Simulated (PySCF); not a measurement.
## Electronic structure of CH5O2Si (doublet) in real space

```xyz
9

C    -1.1728   -0.3308    0.1727
Si    0.7705   -0.1788   -0.3339
O     1.4905   -1.3675    0.2927
O     1.0910    1.3698    0.0686
H    -1.5549   -1.2127   -0.3123
H    -1.1574   -0.4342    1.2450
H    -1.6600    0.5741   -0.1502
H     0.4914    0.0059   -1.7640
H     1.7153    1.5802    0.7563
```

Geometry: GFN2-xTB.

All numbers below come from UKS B3LYP, pcH-1 on C H O Si, non-relativistic, mean-field spin-orbit, GIAO in PySCF.

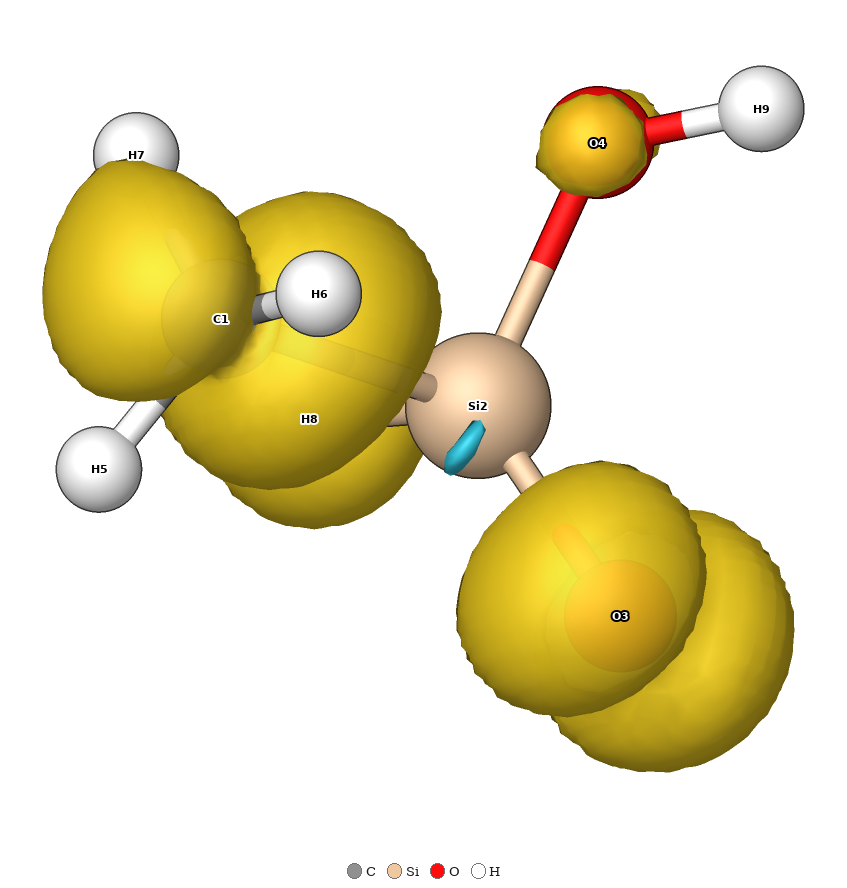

Figure 1. Isosurfaces of the spin density at +0.03 (yellow) and −0.03 e/Å³ (cyan), seen at a tilt.

Question: Which atoms carry the spin?

Answer: The unpaired spin (1 electron) lies mostly on O3 (about 0.5), C1 (about 0.3) and H8 (about 0.1), in electrons by Hirshfeld's partition.

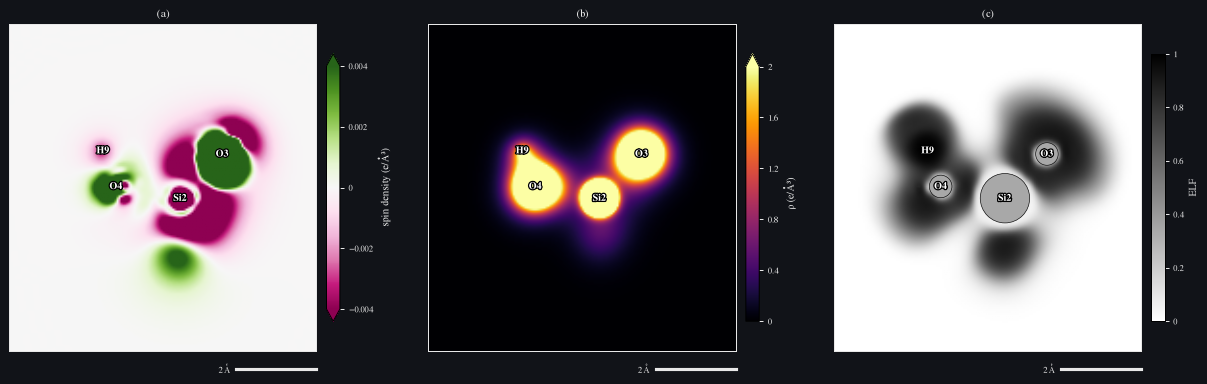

Figure 2. (a) spin density; (b) total electron density; (c) electron localisation function on the plane of atoms Si2, O4 and H9. Grey discs cover the atomic cores in the ELF map.

Question: Read the bonding off the picture.

Answer:
- The plane passes through Si, O and H nuclei.
- Si–O (1.52 Å): ρ at the midpoint is about 1.5 e/Å³; the ELF peaks at about 0.85 between the atoms (a polar covalent bond).
- O–H (0.95 Å): the density is about 3.8 e/Å³ at the midpoint; the ELF climbs to about 1 towards the hydrogen, as it does in any bond to H; an ordinary covalent bond to hydrogen.
- Si–O (1.63 Å): ρ is about 1.2 e/Å³ halfway; the ELF peaks at about 0.85 between the atoms; a polar covalent bond.
- The ELF also peaks beside O4 and O3, away from the bonds: non-bonding electrons, paired or unpaired.

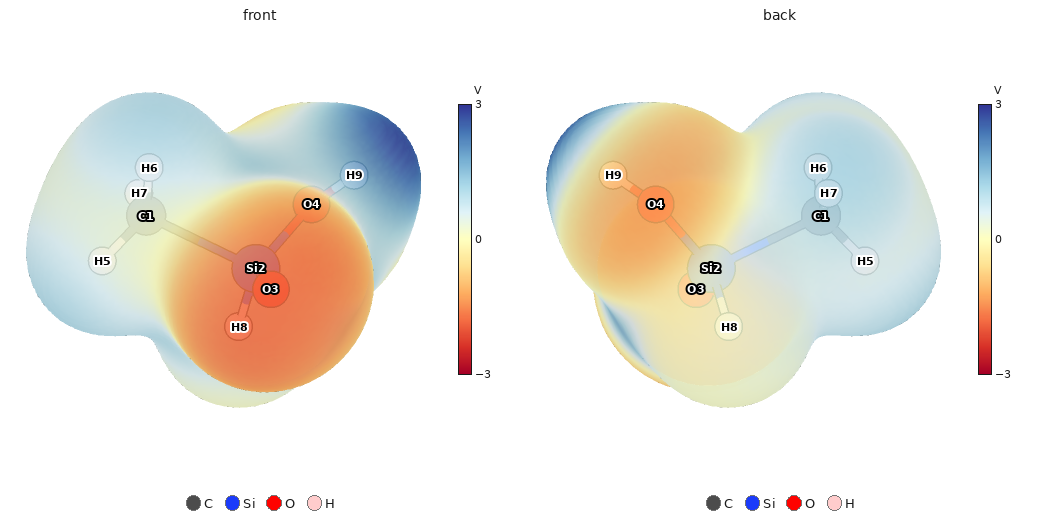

Figure 3. The electrostatic potential painted on the density surface at 0.002 e/bohr³, seen from the front and from behind; the colour scale runs from red (negative) to blue (positive).

Question: Describe the electrostatic potential map.

Answer: The most negative region (about −1.8 V) lies over O3, the most positive (about +2.7 V) over H9. O3 is a likely acceptor of a hydrogen bond.

The PySCF run behind this (9 atoms in its input) needed 18 s of wall time on one thread of Arm Neoverse V2, with a peak memory of 0.62 GiB. The host was shared, so the time is rough.
